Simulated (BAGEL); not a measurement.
**UHF/6-31G(d) (density fitting with qzvpp-jkfit, spherical functions) run of BH2SO2 (SMILES OB(O)[S])**

Aim: the vertical ionisation energy of BH2SO2 at UHF/6-31G* (density fitting with qzvpp-jkfit, spherical functions), from 2 runs. 

The calculation is run with BAGEL 1.2.2.

## Step 1: The system as given

BH2SO2 has 6 atoms, charge 0, and is taken as a doublet. As SMILES, `OB(O)[S]`. The shape is that of a PBE0-D4/def2-TZVP optimisation. This is one conformer, not always the lowest.

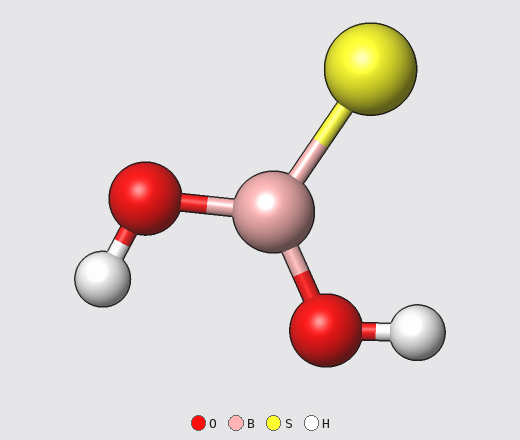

The structure, seen from a chosen angle (oxygen red, boron pink, sulfur yellow, hydrogen white).

## Step 2: The energy at UHF/6-31G(d) (density fitting with qzvpp-jkfit, spherical functions)

hf.json

```json
{ "bagel" : [

{
  "title" : "molecule",
  "basis" : "6-31gs.json",
  "df_basis" : "qzvpp-jkfit",
  "angstrom" : "true",
  "geometry" : [
    { "atom" : "O", "xyz" : [       0.166800,       1.048300,      -0.381600 ] },
    { "atom" : "B", "xyz" : [      -0.131800,      -0.234300,      -0.021200 ] },
    { "atom" : "O", "xyz" : [       0.605100,      -0.858600,       0.929400 ] },
    { "atom" : "S", "xyz" : [      -1.507300,      -1.149900,      -0.785000 ] },
    { "atom" : "H", "xyz" : [      -0.396500,       1.425800,      -1.059600 ] },
    { "atom" : "H", "xyz" : [       1.306000,      -0.295400,       1.271800 ] }
  ]
},

{ "title" : "uhf", "nopen" : 1 },

{ "title" : "print", "file" : "orbitals.molden", "orbitals" : "true" }

]}
```

The basis set 6-31G* is read from a file made from the Basis Set Exchange's data (not shown).

On the command line:

```
$ BAGEL_NUM_THREADS=1 BAGEL hf.json > hf.out
```

Log:

```text
* using 1 threads per process

  ===============================================================
  ===============================================================

  *** Geometry ***

  { "atom" : "O", "xyz" : [      0.315206,      1.981000,     -0.721119 ] },
  { "atom" : "B", "xyz" : [     -0.249066,     -0.442763,     -0.040062 ] },
  { "atom" : "O", "xyz" : [      1.143473,     -1.622519,      1.756311 ] },
  { "atom" : "S", "xyz" : [     -2.848384,     -2.172996,     -1.483435 ] },
  { "atom" : "H", "xyz" : [     -0.749276,      2.694372,     -2.002354 ] },
  { "atom" : "H", "xyz" : [      2.467982,     -0.558225,      2.403354 ] },

  Number of auxiliary basis functions:      393

  Since a DF basis is specified, we compute 2- and 3-index integrals:
    o Being stored without compression. Storage requirement is 0.013 GB

  Number of basis functions:       64
  Number of electrons      :       39

    * METHOD: MOLECULE                             0.14

  *** Open-shell HF ***

  === Nuclear Repulsion ===
   137.8935315826

      * DIIS with orbital gradients will be used.

  === UHF iteration (6-31gs.json) ===
      0       -572.95167962          0.05517659           0.06
      1       -573.11542286          0.03369448           0.06
      2       -573.16600910          0.02026897           0.06
      3       -573.19401954          0.00103246           0.06
      4       -573.19424146          0.00021048           0.06
      5       -573.19425218          0.00006655           0.06
      6       -573.19425487          0.00002490           0.06
      7       -573.19425525          0.00001237           0.06
      8       -573.19425534          0.00000384           0.06
      9       -573.19425536          0.00000164           0.06
     10       -573.19425537          0.00000094           0.06
     11       -573.19425537          0.00000055           0.06
     12       -573.19425537          0.00000031           0.06
     13       -573.19425537          0.00000016           0.06
     14       -573.19425537          0.00000007           0.06
     15       -573.19425537          0.00000003           0.06
     16       -573.19425537          0.00000002           0.06
     17       -573.19425537          0.00000001           0.06
     18       -573.19425537          0.00000001           0.06
    * SCF iteration converged.

    * S^2 (UHF) is 0.7578

    * Permanent dipole moment:
           (   -0.259863,    -0.782306,     0.151430) a.u.

    * METHOD: UHF                                  1.25

    * METHOD: PRINT                                0.01

  ===============================================================
```

Run time: 1.5 s. Hardware: 1 thread of Arm Neoverse V1, shared host; peak memory 0.082 GiB.

## Step 3: The singlet cation, same level

input.json

```json
{ "bagel" : [

{
  "title" : "molecule",
  "basis" : "6-31gs.json",
  "df_basis" : "qzvpp-jkfit",
  "angstrom" : "true",
  "geometry" : [
    { "atom" : "O", "xyz" : [    0.166800,    1.048300,   -0.381600 ] },
    { "atom" : "B", "xyz" : [   -0.131800,   -0.234300,   -0.021200 ] },
    { "atom" : "O", "xyz" : [    0.605100,   -0.858600,    0.929400 ] },
    { "atom" : "S", "xyz" : [   -1.507300,   -1.149900,   -0.785000 ] },
    { "atom" : "H", "xyz" : [   -0.396500,    1.425800,   -1.059600 ] },
    { "atom" : "H", "xyz" : [    1.306000,   -0.295400,    1.271800 ] }
  ]
},
{ "title" : "hf", "charge" : 1 },
{ "title" : "print", "file" : "orbitals.molden", "orbitals" : "true" }

]}
```

The basis set 6-31G* is read from a file made from the Basis Set Exchange's data (not shown).

On the command line:

```
$ BAGEL_NUM_THREADS=1 BAGEL input.json > input.out
```

Log:

```text
* using 1 threads per process

  ===============================================================
  ===============================================================

  *** Geometry ***

  { "atom" : "O", "xyz" : [      0.315206,      1.981000,     -0.721119 ] },
  { "atom" : "B", "xyz" : [     -0.249066,     -0.442763,     -0.040062 ] },
  { "atom" : "O", "xyz" : [      1.143473,     -1.622519,      1.756311 ] },
  { "atom" : "S", "xyz" : [     -2.848384,     -2.172996,     -1.483435 ] },
  { "atom" : "H", "xyz" : [     -0.749276,      2.694372,     -2.002354 ] },
  { "atom" : "H", "xyz" : [      2.467982,     -0.558225,      2.403354 ] },

  Number of auxiliary basis functions:      393

  Since a DF basis is specified, we compute 2- and 3-index integrals:
    o Being stored without compression. Storage requirement is 0.013 GB

  Number of basis functions:       64
  Number of electrons      :       39

    * METHOD: MOLECULE                             0.14

  *** RHF ***

  === Nuclear Repulsion ===
   137.8935315826

      * DIIS with orbital gradients will be used.

  === RHF iteration (6-31gs.json) ===
      0       -572.48988255          0.03010909           0.03
      1       -572.66081496          0.02116863           0.03
      2       -572.78160179          0.00240476           0.03
      3       -572.78421374          0.00094355           0.03
      4       -572.78458122          0.00030436           0.03
      5       -572.78465038          0.00009258           0.03
      6       -572.78465868          0.00003498           0.03
      7       -572.78465987          0.00001293           0.03
      8       -572.78466009          0.00000773           0.03
      9       -572.78466018          0.00000546           0.03
     10       -572.78466026          0.00000266           0.03
     11       -572.78466028          0.00000085           0.03
     12       -572.78466028          0.00000039           0.03
     13       -572.78466028          0.00000013           0.03
     14       -572.78466028          0.00000006           0.03
     15       -572.78466028          0.00000003           0.03
     16       -572.78466028          0.00000002           0.03
     17       -572.78466028          0.00000002           0.03
     18       -572.78466028          0.00000002           0.03
     19       -572.78466028          0.00000001           0.03
     20       -572.78466028          0.00000001           0.03
     21       -572.78466028          0.00000001           0.03
     22       -572.78466028          0.00000001           0.03
     23       -572.78466028          0.00000001           0.03
    * SCF iteration converged.

    * Permanent dipole moment:
           (    1.076902,     0.086477,     0.903984) a.u.

    * METHOD: HF                                   0.78

    * METHOD: PRINT                                0.01

  ===============================================================
```

Wall time 1.1 s (1 thread of Arm Neoverse V1, shared host); peak memory 0.082 GiB.

## Step 4: Outcome

Level: UHF/6-31G* (density fitting with qzvpp-jkfit, spherical functions).

```
                                          quantity          value
                      doublet BH2SO2: total energy  -573.19426 Eh
                     doublet BH2SO2: dipole moment         2.13 D
                              doublet BH2SO2: ⟨S²⟩          0.758
                      singlet cation: total energy  -572.78466 Eh
                       singlet cation: HOMO energy      -19.27 eV
                       singlet cation: LUMO energy       -9.95 eV
                     singlet cation: HOMO–LUMO gap        9.32 eV
vertical ionisation energy (to the singlet cation)      11.146 eV
```

The vertical ionisation energy comes to 11.15 eV (1075 kJ/mol). Only the singlet of the ionised species was computed; a triplet could lie lower.
